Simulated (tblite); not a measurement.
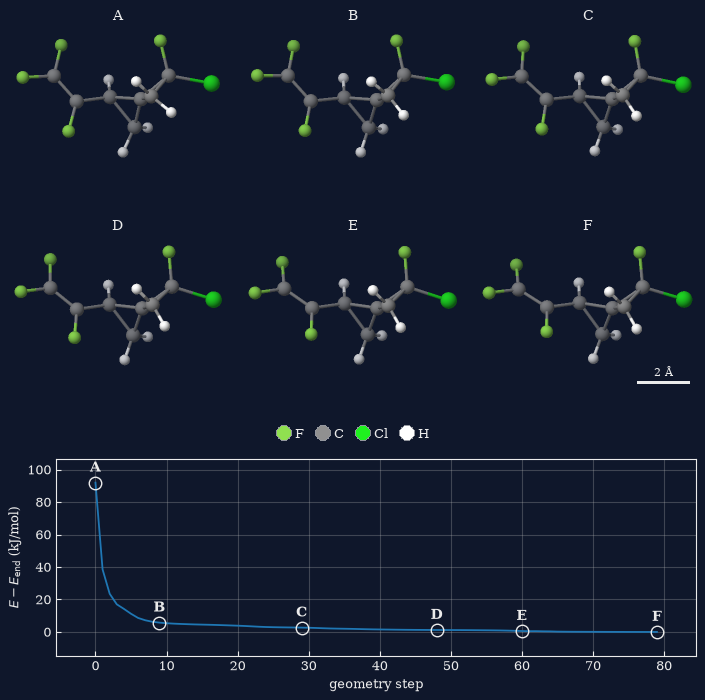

Frames of a relaxation of C₇H₅ClF₄, marked on the history of the run. Style: ball-and-stick. Shown at a tilt.

Computed with tblite 0.8.0, GFN2-xTB geometry optimisation, gas phase. 

What happens along the run?

An F atom moves most after the best rigid fit: 0.80 Å. By element the largest moves are F 0.80 Å, H 0.32 Å, C 0.29 Å, Cl 0.25 Å. Near-neighbour distances that change, for instance: C–C 1.406 → 1.491 Å, C–C 1.424 → 1.494 Å, C–F 1.397 → 1.329 Å, C–H 1.137 → 1.080 Å. Among the angles between lasting bonds that change: C–C–H 126.8° → 117.8°, C–C–H 109.2° → 118.3°, C–C–H 126.8° → 118.7°. Among other motions, torsion angles change about C–C by about 30°. After 79 geometry steps the energy has fallen by 92.0 kJ/mol. From step 0 to 9: an H atom moves most (0.15 Å), energy −86.2 kJ/mol. From step 9 to 29: an F atom moves most (0.20 Å), energy −3.08 kJ/mol. From step 29 to 48: an F atom moves most (0.20 Å), energy −1.47 kJ/mol. From step 48 to 60: an F atom moves most (0.23 Å), energy −0.64 kJ/mol. From step 60 to 79: an F atom moves most (0.18 Å), energy −0.56 kJ/mol.

```
step  E − E(0), kJ/mol
   0              0.00
   1            -53.47
   2            -68.46
   3            -74.96
   4            -77.77
   5            -80.77
   6            -83.35
   7            -84.77
   8            -85.69
   9            -86.22
  10            -86.60
  14            -87.33
  17            -87.67
  21            -88.30
  25            -89.04
  28            -89.23
  32            -89.68
  35            -89.99
  39            -90.37
  43            -90.61
  46            -90.72
  50            -90.80
  54            -90.90
  57            -91.05
  61            -91.50
  64            -91.63
  68            -91.86
  72            -91.92
  75            -91.95
  79            -91.96
```

Cost: the GFN2-xTB geometry optimisation behind this (17 atoms in its input) needed 0.62 s (wall time) on 2 threads of Intel Xeon Platinum 8488C, with a peak memory of 0.18 GiB. The host was shared, so the time is rough.
